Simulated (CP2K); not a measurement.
# CH4GeN2O (SMILES [OH][GeH]1[N]=C[NH]1), step by step, part 2 of 4

CP2K 2026.2. Earlier steps stand in the parts before.

## Step 3: A geometry optimisation at PM6 (held atoms (4, 2), held value 2.0966 angstrom, restraint k 0.5 a.u.) (run 2)

Input file qs.inp:

```
&GLOBAL
  PROJECT_NAME qs
  RUN_TYPE GEO_OPT
  PRINT_LEVEL LOW
&END

&FORCE_EVAL
  METHOD QS
  &DFT
    CHARGE 0
    MULTIPLICITY 1
    &QS
      METHOD PM6
      EPS_DEFAULT 1.0E-10
      &SE
        &COULOMB
          CUTOFF [angstrom] 50
          RC_RANGE [angstrom] 0
        &END
        &EXCHANGE
          CUTOFF [angstrom] 50
          RC_RANGE [angstrom] 0
        &END
      &END
    &END
    &POISSON
      PERIODIC NONE
      POISSON_SOLVER ANALYTIC
    &END
    &SCF
      SCF_GUESS ATOMIC
      EPS_SCF 1.0E-07
      MAX_SCF 100
      ADDED_MOS 2
      &DIAGONALIZATION
        ALGORITHM STANDARD
      &END
      &MIXING
        METHOD DIRECT_P_MIXING
        ALPHA 0.4
      &END
    &END
    &PRINT
      &MOMENTS
        PERIODIC F
        REFERENCE COM
        MAX_MOMENT 1
      &END
      &MULLIKEN OFF
      &END
      &HIRSHFELD OFF
      &END
    &END
  &END
  &SUBSYS
    &CELL
      ABC [angstrom] 10.5 11.8 11.9
      PERIODIC NONE
    &END
    &COORD
      O      4.274160     6.835475     7.743220
      Ge     5.629452     6.408625     6.593690
      N      6.031110     4.730185     6.394960
      C      5.509870     4.836145     5.212120
      N      5.049150     6.055005     4.905830
      H      3.982660     7.733255     7.894800
      H      6.517340     7.809125     6.671220
      H      5.457160     3.990875     4.539110
      H      4.641810     6.258335     4.005200
    &END
    &COLVAR
      &DISTANCE
        ATOMS 4 2
      &END
    &END
  &END
&END

&MOTION
  &GEO_OPT
    OPTIMIZER BFGS
    MAX_ITER 100
    MAX_FORCE 0.001
    RMS_FORCE 6.7E-04
  &END
  &CONSTRAINT
    &COLLECTIVE
      COLVAR 1
      INTERMOLECULAR T
      TARGET [angstrom] 2.0966
      &RESTRAINT
        K 0.5
      &END
    &END
  &END
  &PRINT
    &TRAJECTORY
      &EACH
        GEO_OPT 1
      &END
    &END
    &FORCES ON
      &EACH
        GEO_OPT 1
      &END
    &END
    &RESTART OFF
    &END
    &RESTART_HISTORY OFF
    &END
  &END
&END
```

On the command line:

```bash
$ OMP_NUM_THREADS=1 cp2k.psmp -i qs.inp > qs.out 2>&1
```

What it wrote:

```text
CP2K| version string:                                       CP2K version 2026.2
 CP2K| Input file name                                                    qs.inp

 GLOBAL| Basis set file name                                           BASIS_SET
 GLOBAL| Potential file name                                           POTENTIAL
 GLOBAL| Coordinate file name                                      __STD_INPUT__
 GLOBAL| Method name                                                        CP2K
 GLOBAL| Project name                                                         qs
 GLOBAL| Run type                                                        GEO_OPT
 GLOBAL| FFT library                                                       FFTW3
 GLOBAL| Diagonalization library                                       ScaLAPACK
 GLOBAL| Global print level                                                  LOW
 GLOBAL| Total number of message passing processes                             1
 GLOBAL| Number of threads for this process                                    1
 GLOBAL| CPU model name                                                  UNKNOWN

          ----------------------------------------------------------------------
 COLVARS| COLVAR INPUT INDEX:        1
 COLVARS| BOND          >>> ATOMS:                                     4       2
          ----------------------------------------------------------------------
 RESTRAINT| Active restraint on COLLECTIVE section Nr.     1. K [a.u.]= 0.500000

 GENERATE|  Preliminary Number of Bonds generated:                             0
 GENERATE|  Achieved consistency in connectivity generation.

                                   2008 - 2015

 SEMIEMPIRICAL|                             Coulomb Integral cutoff/taper values
 SEMIEMPIRICAL| Cutoff [a.u.]                                             94.486
 SEMIEMPIRICAL| Taper  [a.u.]                                             94.486
 SEMIEMPIRICAL| Range  [a.u.]                                              0.000

 SEMIEMPIRICAL|                            Exchange Integral cutoff/taper values
 SEMIEMPIRICAL| Cutoff [a.u.]                                             94.486
 SEMIEMPIRICAL| Taper  [a.u.]                                             94.486
 SEMIEMPIRICAL| Range  [a.u.]                                              0.000

 TOTAL NUMBERS AND MAXIMUM NUMBERS

  Total number of            - Atomic kinds:                                   5
                             - Atoms:                                          9
                             - Shell sets:                                    14
                             - Shells:                                        14
                             - Primitive Cartesian functions:                 84
                             - Cartesian basis functions:                     24
                             - Spherical basis functions:                     24

  Maximum angular momentum of the orbital basis functions:                     1

 SCF PARAMETERS         Density guess:                                    ATOMIC
                        --------------------------------------------------------
                        max_scf:                                             100
                        max_scf_history:                                       0
                        max_diis:                                              4
                        --------------------------------------------------------
                        eps_scf:                                        1.00E-07
                        eps_scf_history:                                0.00E+00
                        eps_diis:                                       1.00E-01
                        eps_eigval:                                     1.00E-05
                        --------------------------------------------------------
                        level_shift [a.u.]:                             0.000000
                        added MOs                                         2    0
                        --------------------------------------------------------
                        Mixing method:                           DIRECT_P_MIXING
                        --------------------------------------------------------
                        No outer SCF

 BFGS| Use rational function optimization for step estimation:                NO
 BFGS| Use model Hessian for initial guess:                                  YES
 BFGS| Restart Hessian:                                                       NO
 BFGS| Trust radius:                                                       0.472

 *******************************************************************************
 ***                     STARTING GEOMETRY OPTIMIZATION                      ***
 ***                                   BFGS                                  ***
 *******************************************************************************

 Extrapolation method: initial_guess

 Number of electrons:                                                         28
 Number of occupied orbitals:                                                 14
 Number of molecular orbitals:                                                16

 Number of orbital functions:                                                 24
 Number of independent orbital functions:                                     24

 SCF WAVEFUNCTION OPTIMIZATION

[... 36 lines left out ...]
 SE_DIPOLE| Dipole type                                             non-periodic
[... 64 lines left out ...]
 SE_DIPOLE| Derivative [a.u.]       0.00000000       0.00000000       0.00000000
[... 76 lines left out ...]
  Total energy [eV]:                                         -906.22050131173296
[... 33 lines left out ...]
 OPT| Maximum gradient is converged                                           NO
[... 74 lines left out ...]
 OPT| Convergence limit for maximum step size                       0.0030000000
[... 63 lines left out ...]
 SE_DIPOLE| Dipole type                                             non-periodic
[... 32 lines left out ...]
 OPT| RMS gradient is converged                                               NO
[... 73 lines left out ...]
 OPT| Convergence limit for RMS step size                           0.0015000000
[... 56 lines left out ...]
 SE_DIPOLE| Moment [Debye]         -0.15798900      -3.30358517       2.44110339
[... 65 lines left out ...]
  *** SCF run converged in    13 steps ***
[... 39 lines left out ...]
 OPT| Convergence limit for maximum gradient                        0.0010000000
[... 65 lines left out ...]
 OPT| Total energy [hartree]                                      -33.3094630804
[... 69 lines left out ...]
  Heat of formation [kcal/mol]:                                 2.57658171620090
[... 33 lines left out ...]
 OPT| Convergence limit for RMS gradient                            0.0006700000
[... 67 lines left out ...]
 OPT| Maximum step size is converged                                          NO
[... 61 lines left out ...]
 SE_DIPOLE| Moment [a.u.]           0.03616824      -1.11762433       0.47480038
[... 50 lines left out ...]
  Step     Update method      Time    Convergence         Total energy    Change
[... 54 lines left out ...]
 OPT| RMS step size is converged                                              NO
[... 60 lines left out ...]
 SE_DIPOLE| Derivative [a.u.]       0.00000000       0.00000000       0.00000000
[... 74 lines left out ...]
  Total energy [eV]:                                         -906.51126994878541
[... 33 lines left out ...]
 OPT| Maximum gradient is converged                                           NO
[... 72 lines left out ...]
 OPT| Convergence limit for maximum step size                       0.0030000000
[... 59 lines left out ...]
 SE_DIPOLE| Moment [a.u.]           0.06696653      -0.44047392       0.56390262
[... 50 lines left out ...]
  Step     Update method      Time    Convergence         Total energy    Change
[... 60 lines left out ...]
 OPT| RMS step size is converged                                              NO
[... 61 lines left out ...]
 SE_DIPOLE| Derivative [a.u.]       0.00000000       0.00000000       0.00000000
[... 78 lines left out ...]
  Total energy [eV]:                                         -906.64482321555658
[... 33 lines left out ...]
 OPT| Maximum gradient is converged                                           NO
[... 75 lines left out ...]
 OPT| Convergence limit for maximum step size                       0.0030000000
[... 63 lines left out ...]
 SE_DIPOLE| Dipole type                                             non-periodic
[... 32 lines left out ...]
 OPT| RMS gradient is converged                                               NO
[... 76 lines left out ...]
 OPT| Convergence limit for RMS step size                           0.0015000000
[... 58 lines left out ...]
 SE_DIPOLE| Moment [Debye]          0.53485650      -0.69800797       2.37004995
[... 72 lines left out ...]
  *** SCF run converged in    20 steps ***
[... 39 lines left out ...]
 OPT| Convergence limit for maximum gradient                        0.0010000000
[... 64 lines left out ...]
 OPT| Total energy [hartree]                                      -33.3168546279
[... 67 lines left out ...]
  Heat of formation [kcal/mol]:                                -1.92269281912708
[... 33 lines left out ...]
 OPT| Convergence limit for RMS gradient                            0.0006700000
[... 68 lines left out ...]
 OPT| Maximum step size is converged                                          NO
[... 59 lines left out ...]
 SE_DIPOLE| Moment [a.u.]           0.27066260      -0.33439114       0.89002078
[... 50 lines left out ...]
  Step     Update method      Time    Convergence         Total energy    Change
[... 52 lines left out ...]
 OPT| RMS step size is converged                                              NO
[... 57 lines left out ...]
 SE_DIPOLE| Derivative [a.u.]       0.00000000       0.00000000       0.00000000
[... 68 lines left out ...]
  Total energy [eV]:                                         -906.68998165866537
[... 1 line left out ...]
  Atomic reference energy [eV]:                               906.60413098994991
  Heat of formation [kcal/mol]:                                -1.97976360916982

 SE_DIPOLE| Dipole type                                             non-periodic
 SE_DIPOLE| Moment [a.u.]           0.28085040      -0.33386735       0.87451625
 SE_DIPOLE| Moment [Debye]          0.71385045      -0.84860607       2.22279837
 SE_DIPOLE| Derivative [a.u.]       0.00000000       0.00000000       0.00000000

 ENERGY| Total FORCE_EVAL ( QS ) energy [hartree]            -33.317024191311326

 OPT| **************************************************************************
 OPT| Step number                                                             45
 OPT| Optimization method                                                   BFGS
 OPT| Total energy [hartree]                                      -33.3170241913
 OPT| Effective energy change [hartree]                            -0.0000002832
 OPT| Predicted energy change [hartree]                            -0.0000002166
 OPT| Scaling factor                                                0.0280370719
 OPT| Step size                                                     0.0021228614
 OPT| Trust radius                                                  0.4724315332
 OPT| Decrease in energy                                                     YES
 OPT| Used time [s]                                                        0.018
 OPT|
 OPT| Maximum step size                                             0.0021228614
 OPT| Convergence limit for maximum step size                       0.0030000000
 OPT| Maximum step size is converged                                         YES
 OPT|
 OPT| RMS step size                                                 0.0006091896
 OPT| Convergence limit for RMS step size                           0.0015000000
 OPT| RMS step size is converged                                             YES
 OPT|
 OPT| Maximum gradient                                              0.0002500389
 OPT| Convergence limit for maximum gradient                        0.0010000000
 OPT| Maximum gradient is converged                                          YES
 OPT|
 OPT| RMS gradient                                                  0.0000649432
 OPT| Convergence limit for RMS gradient                            0.0006700000
 OPT| RMS gradient is converged                                              YES
 OPT| **************************************************************************
 OPT| Estimated peak process memory after this step [MiB]                    139

 *******************************************************************************
 ***                    GEOMETRY OPTIMIZATION COMPLETED                      ***
 *******************************************************************************

 write_final_structure: Optimization converged, writing XYZ file gladly:
  qs-FINAL-1_45.xyz

 write_final_structure: Optimization converged, writing CIF file gladly:
  qs-FINAL-1_45.cif

 write_final_structure: Done!

                    Reevaluating energy at the minimum

 Extrapolation method: ASPC

 Number of electrons:                                                         28
 Number of occupied orbitals:                                                 14
 Number of molecular orbitals:                                                16

 Number of orbital functions:                                                 24
 Number of independent orbital functions:                                     24

 SCF WAVEFUNCTION OPTIMIZATION

  Step     Update method      Time    Convergence         Total energy    Change
  ------------------------------------------------------------------------------
     1 P_Mix/Diag. 0.40E+00    0.0     0.00082940       -33.3202396006 -3.33E+01
     2 P_Mix/Diag. 0.40E+00    0.0     0.00066088       -33.3202410588 -1.46E-06
     3 DIIS/Diag.  0.96E-04    0.0     0.00098678       -33.3202422225 -1.16E-06
     4 DIIS/Diag.  0.24E-04    0.0     0.00006038       -33.3202451587 -2.94E-06
     5 DIIS/Diag.  0.43E-04    0.0     0.00004226       -33.3202451279  3.08E-08
     6 DIIS/Diag.  0.31E-04    0.0     0.00011531       -33.3202451504 -2.25E-08
     7 DIIS/Diag.  0.46E-06    0.0     0.00000127       -33.3202451753 -2.48E-08
     8 DIIS/Diag.  0.25E-06    0.0     0.00000064       -33.3202451753 -6.86E-12
     9 DIIS/Diag.  0.14E-06    0.0     0.00000052       -33.3202451753 -1.68E-12
    10 DIIS/Diag.  0.44E-07    0.0     0.00000008       -33.3202451753 -4.69E-13

  *** SCF run converged in    10 steps ***

  Core-core repulsion energy [eV]:                           1919.77592625986972
  Core Hamiltonian energy [eV]:                             -1502.89824071017301
  Two-electron integral energy [eV]:                        -2647.13533441672325
  Electronic energy [eV]:                                   -2826.46590791853441

  Total energy [eV]:                                         -906.68998165866481

  Atomic reference energy [eV]:                               906.60413098994991
  Heat of formation [kcal/mol]:                                -1.97976360915644

 SE_DIPOLE| Dipole type                                             non-periodic
 SE_DIPOLE| Moment [a.u.]           0.28085005      -0.33386708       0.87451603
 SE_DIPOLE| Moment [Debye]          0.71384955      -0.84860539       2.22279782
 SE_DIPOLE| Derivative [a.u.]       0.00000000       0.00000000       0.00000000

 ENERGY| Total FORCE_EVAL ( QS ) energy [hartree]            -33.317024191311290

 MEMORY| Estimated peak process memory [MiB]                                 139

 -------------------------------------------------------------------------------
 -                                                                             -
 -                                T I M I N G                                  -
 -                                                                             -
 -------------------------------------------------------------------------------
 SUBROUTINE                       CALLS  ASD         SELF TIME        TOTAL TIME
                                MAXIMUM       AVERAGE  MAXIMUM  AVERAGE  MAXIMUM
 CP2K                                 1  1.0    0.002    0.002    1.208    1.208
 cp_geo_opt                           1  2.0    0.000    0.000    1.201    1.201
 geoopt_bfgs                          1  3.0    0.009    0.009    1.201    1.201
 cp_eval_at                          47  4.0    0.006    0.006    1.162    1.162
 qs_forces                           46  5.0    0.004    0.004    1.139    1.139
 qs_energies                         47  6.0    0.002    0.002    1.085    1.085
 scf_env_do_scf                      47  7.0    0.001    0.001    0.992    0.992
 scf_env_do_scf_inner_loop          742  8.0    0.029    0.029    0.991    0.991
 qs_scf_new_mos                     742  9.0    0.005    0.005    0.695    0.695
 calculate_dm_sparse                788 10.0    0.003    0.003    0.454    0.454
 cp_dbcsr_plus_fm_fm_t              788 11.0    0.006    0.006    0.450    0.450
 dbcsr_multiply_generic             788 12.0    0.020    0.020    0.343    0.343
 rebuild_ks_matrix                  788  9.8    0.001    0.001    0.228    0.228
 build_se_fock_matrix               788 10.8    0.005    0.005    0.227    0.227
 qs_ks_update_qs_env                742  9.0    0.002    0.002    0.215    0.215
 -------------------------------------------------------------------------------

 -------------------------------------------------------------------------------
```

It took 1.4 s on 1 thread of Arm Neoverse V1, shared host.

The path in brief:

```csv
step,energy from the first frame kept (eV)
1,0.0000
3,-1.3817
5,-1.4871
7,-1.5284
9,-1.5519
11,-1.5665
13,-1.5688
15,-1.5710
17,-1.5735
19,-1.5745
21,-1.5749
23,-1.5760
25,-1.5781
27,-1.5978
29,-1.6189
31,-1.6580
33,-1.6957
35,-1.7123
37,-1.7279
39,-1.7386
41,-1.7428
43,-1.7432
45,-1.7432
46,-1.7432
```

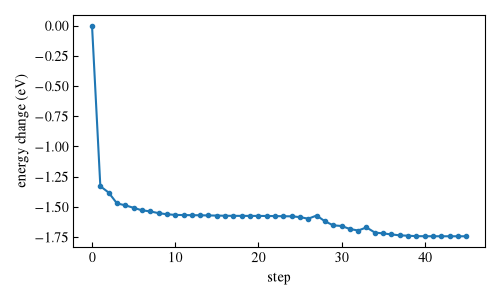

Energy along the run.

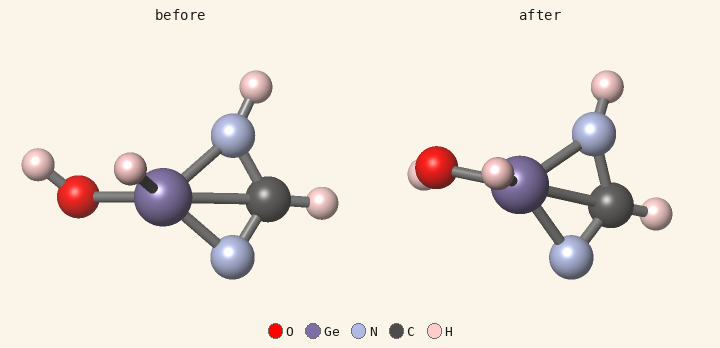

Before and after, at one scale.

After the run. Bond lengths: O1–Ge2 1.771 Å, Ge2–N3 1.787 Å, N3–C4 1.309 Å, Ge2–N5 1.833 Å, C4–N5 1.412 Å, O1–H6 0.918 Å, Ge2–H7 1.481 Å, C4–H8 1.102 Å, N5–H9 1.005 Å. Some angles: O1–Ge2–N3 111.8°, O1–Ge2–N5 108.7°, N3–Ge2–N5 78.2°, Ge2–N3–C4 85.9°, N3–C4–N5 113.9°, Ge2–N5–C4 81.3°, O1–Ge2–H7 101.9°, N3–Ge2–H7 130.6°, N5–Ge2–H7 124.0°, Ge2–O1–H6 131.3°.

Runs 3 to 6 aren't shown in full; the table further down has their settings and results.

(Continued in part 3 of 4.)
